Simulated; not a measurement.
# Mg₂Ni₃Se₅: what the fields show

```yaml
crystal:
  lattice:
    - [3.63288, 0.00000, 0.00000]
    - [0.00000, 3.63288, 0.00000]
    - [0.00000, 0.00000, 27.27484]
  atoms:
    - { symbol: Mg, position: [0.50000, 0.50000, 0.40404] }
    - { symbol: Mg, position: [0.00000, 0.00000, 0.90404] }
    - { symbol: Mg, position: [0.00000, 0.00000, 0.09596] }
    - { symbol: Mg, position: [0.50000, 0.50000, 0.59596] }
    - { symbol: Ni, position: [0.50000, 0.50000, 0.00000] }
    - { symbol: Ni, position: [0.00000, 0.00000, 0.50000] }
    - { symbol: Ni, position: [0.50000, 0.50000, 0.20316] }
    - { symbol: Ni, position: [0.00000, 0.00000, 0.70316] }
    - { symbol: Ni, position: [0.00000, 0.00000, 0.29684] }
    - { symbol: Ni, position: [0.50000, 0.50000, 0.79684] }
    - { symbol: Se, position: [0.00000, 0.00000, 0.00000] }
    - { symbol: Se, position: [0.50000, 0.50000, 0.50000] }
    - { symbol: Se, position: [0.50000, 0.50000, 0.11411] }
    - { symbol: Se, position: [0.00000, 0.00000, 0.61411] }
    - { symbol: Se, position: [0.00000, 0.00000, 0.21050] }
    - { symbol: Se, position: [0.50000, 0.50000, 0.71050] }
    - { symbol: Se, position: [0.50000, 0.50000, 0.28950] }
    - { symbol: Se, position: [0.00000, 0.00000, 0.78950] }
    - { symbol: Se, position: [0.00000, 0.00000, 0.38589] }
    - { symbol: Se, position: [0.50000, 0.50000, 0.88589] }
```

Space group I4/mmm; a structure generated by program, which may or may not match a known phase; computed without spin polarisation.

The calculation used an electronic-structure code, DFT PBE, scalar-relativistic, plane waves, PAW.

In a PAW calculation such maps are meaningful between the atoms, not at the nuclei.

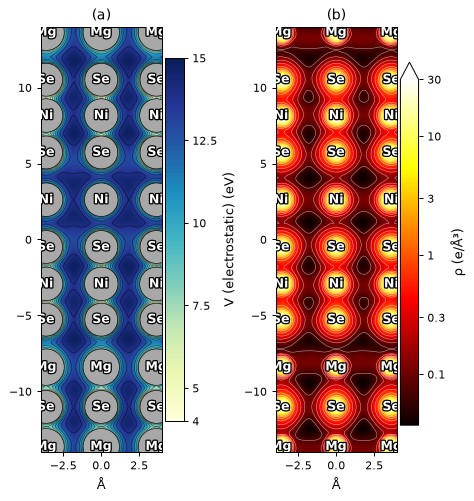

Figure 1. (a) electrostatic potential energy of an electron; (b) valence pseudo-density on the (010) plane of the conventional cell. Grey discs cover the atomic cores in the potential map.

Interpret the plot.

The section cuts through Mg, Ni and Se sites.
Ni–Se (2.35 Å): ρ at the midpoint is about 0.56 e/Å³.
Mg–Se (2.62 Å): the density is about 0.31 e/Å³ at the midpoint.
Ni–Se (2.43 Å): ρ is about 0.46 e/Å³ halfway.
Between the atoms the lowest density in this plane is 0.04 e/Å³.
Outside the cores the potential energy rises away from the atoms and is highest about 2.1 Å from the nearest atoms; its zero is arbitrary.

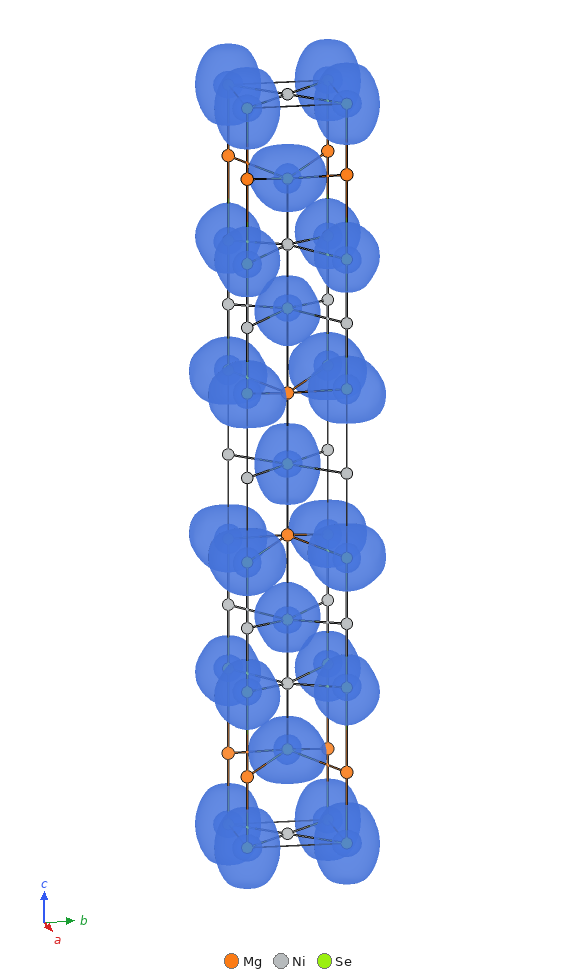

Figure 2. Isosurface of the ELF at 0.6 (blue), seen slightly off an axis. Core shells and regions of very low density are left out. Sticks mark near contacts.

What do the ELF domains correspond to?

At this value the surface marks out ten regions wrapped around Se (the valence shell of each), counted in one cell of 20 atoms. Regions shared between cells count once. Profiles from the grid: Ni–Se (2.35 Å): the ELF is about 0.60 at the midpoint. Mg–Se (2.62 Å): the ELF is about 0.80 at the midpoint.

Does the calculation make it a metal, or give it a gap?

It is metallic or semimetallic at this level of theory: no gap opens; semilocal functionals without U, or without the true magnetic order, often close the gap of such compounds.

How much charge does the calculation move between the atoms?

Electrons move from Mg towards Se. Bader charges: Mg +1.63, Ni +0.39 and Se −1.32 to −0.42 e.

Run time: the PBE single point behind this (10 atoms in its input) took 4.8 min on 4 threads of Intel Xeon Platinum 8259CL (Skylake/Cascade Lake), with a peak memory of 4.6 GiB. Launch command: `dft run input.yaml --threads 4 --pin off --max-ram 8192MiB --backend cpu --events-out ev --progress --plain --runs-dir out`. The host was shared with other jobs. The program was a development build.
